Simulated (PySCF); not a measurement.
Property calculation of ClF

System: ClF (chlorine monofluoride).
Method: wB97M-V/cc-pVTZ, RKS (PySCF 2.14.0).

The geometry comes from this level: GFN2-xTB.

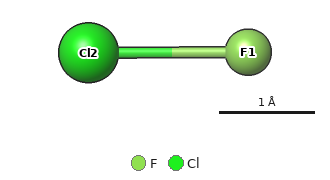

Figure 1. The structure (ball-and-stick view, seen on its broad side; atoms are numbered from 1 in the order of the input). Bond lengths as drawn: Cl–F 1.68 Å.

**Input file (job.py)**
```python
# chlorine monofluoride
import numpy
from pyscf import gto, scf, dft, lo

mol = gto.M(
    atom=[
    ('F', (0.000000, 0.000000, 0.000000)),
    ('Cl', (0.000000, 0.000000, 1.682250)),
],
    max_memory=1860,
    spin=0,
    verbose=3,
    basis='cc-pvtz',
)

calc0 = dft.RKS(mol)
calc0.xc = 'wb97m-v'
calc0.conv_tol = 1e-10
calc0.grids.level = 4
calc0.nlcgrids.level = 1
calc0.kernel()
if not calc0.converged:
    calc0 = calc0.newton().run(calc0.mo_coeff, calc0.mo_occ)

e_tot = calc0.e_tot
print('Final energy', e_tot)
dip = calc0.dip_moment()
pop, q = calc0.mulliken_pop()
quad = calc0.quad_moment()
occ = calc0.mo_coeff[:, calc0.mo_occ > 0]
iaos = lo.vec_lowdin(lo.iao.iao(mol, occ), calc0.get_ovlp())
c = iaos.T @ calc0.get_ovlp() @ occ
pop_iao, q_iao = scf.hf.mulliken_pop(lo.iao.reference_mol(mol), (c * calc0.mo_occ[calc0.mo_occ > 0]) @ c.T, numpy.eye(c.shape[0]), verbose=0)
print('IAO charges', numpy.round(q_iao, 4))
```

Machine: 1 thread of Arm Neoverse V1, 24 GiB of memory available, shared host.

Launch command:
```bash
OMP_NUM_THREADS=1 python job.py
```

**Log**
```
converged SCF energy = -559.968455511379
Final energy -559.9684555113795
Dipole moment(X, Y, Z, Debye):  0.00000, -0.00000,  1.09627
 ** Mulliken pop  **
pop of  0 F 1s            1.94967
pop of  0 F 2s            1.07194
pop of  0 F 3s            0.28240
pop of  0 F 4s            0.64725
pop of  0 F 2px           0.58742
pop of  0 F 2py           0.58742
pop of  0 F 2pz           0.36185
pop of  0 F 3px           0.86153
pop of  0 F 3py           0.86153
pop of  0 F 3pz           0.59897
pop of  0 F 4px           0.51628
pop of  0 F 4py           0.51628
pop of  0 F 4pz           0.35093
pop of  0 F 3dxy          0.00000
pop of  0 F 3dyz          0.00009
pop of  0 F 3dz^2         0.00030
pop of  0 F 3dxz          0.00009
pop of  0 F 3dx2-y2       0.00000
pop of  0 F 4dxy          0.00000
pop of  0 F 4dyz          0.00279
pop of  0 F 4dz^2         0.00667
pop of  0 F 4dxz          0.00279
pop of  0 F 4dx2-y2       0.00000
pop of  0 F 4f-3          0.00000
pop of  0 F 4f-2          0.00000
pop of  0 F 4f-1          0.00010
pop of  0 F 4f+0          0.00028
pop of  0 F 4f+1          0.00010
pop of  0 F 4f+2          0.00000
pop of  0 F 4f+3          0.00000
pop of  1 Cl 1s           2.00074
pop of  1 Cl 2s           1.85898
pop of  1 Cl 3s           1.21529
pop of  1 Cl 4s           0.23282
pop of  1 Cl 5s           0.66012
pop of  1 Cl 2px          1.93582
pop of  1 Cl 2py          1.93582
pop of  1 Cl 2pz          1.93199
pop of  1 Cl 3px          1.08774
pop of  1 Cl 3py          1.08774
pop of  1 Cl 3pz          0.48612
pop of  1 Cl 4px          0.44521
pop of  1 Cl 4py          0.44521
pop of  1 Cl 4pz          0.21172
pop of  1 Cl 5px          0.53456
pop of  1 Cl 5py          0.53456
pop of  1 Cl 5pz          0.08888
pop of  1 Cl 3dxy         0.00000
pop of  1 Cl 3dyz         0.00375
pop of  1 Cl 3dz^2        0.01217
pop of  1 Cl 3dxz         0.00375
pop of  1 Cl 3dx2-y2      0.00000
pop of  1 Cl 4dxy         0.00000
pop of  1 Cl 4dyz         0.02140
pop of  1 Cl 4dz^2        0.02450
pop of  1 Cl 4dxz         0.02140
pop of  1 Cl 4dx2-y2      0.00000
pop of  1 Cl 4f-3         0.00000
pop of  1 Cl 4f-2         0.00000
pop of  1 Cl 4f-1         0.00330
pop of  1 Cl 4f+0         0.00642
pop of  1 Cl 4f+1         0.00330
pop of  1 Cl 4f+2         0.00000
pop of  1 Cl 4f+3         0.00000
 ** Mulliken atomic charges  **
charge of    0F =     -0.20668
charge of    1Cl =      0.20668
Traceless quadrupole moment (Debye*A):

IAO charges [-0.3069  0.3069]
```

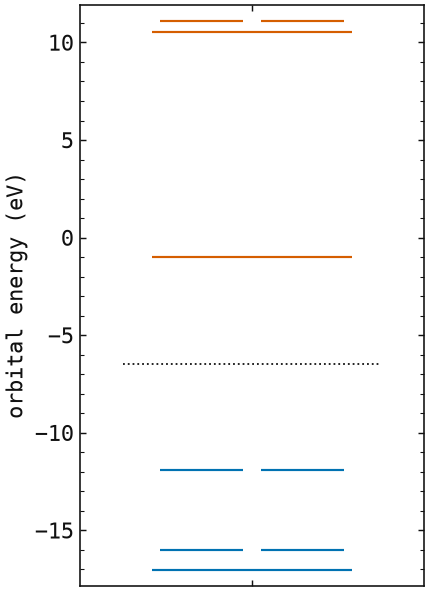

Figure 2. Orbital energies near the frontier; the dotted line parts filled from empty levels, and levels within 0.02 eV of each other stand side by side. Highest filled −11.91 eV, lowest empty −1.00 eV, 10.91 eV apart.

**Summary**

| quantity | value |
| --- | --- |
| outcome | converged |
| total energy | −559.968456 hartree |
| basis functions | 64 |
| HOMO | −11.91 eV |
| LUMO | −1.00 eV |
| dipole moment | 1.10 D |
| wall time | 11 s |
| peak memory | 0.33 GiB |
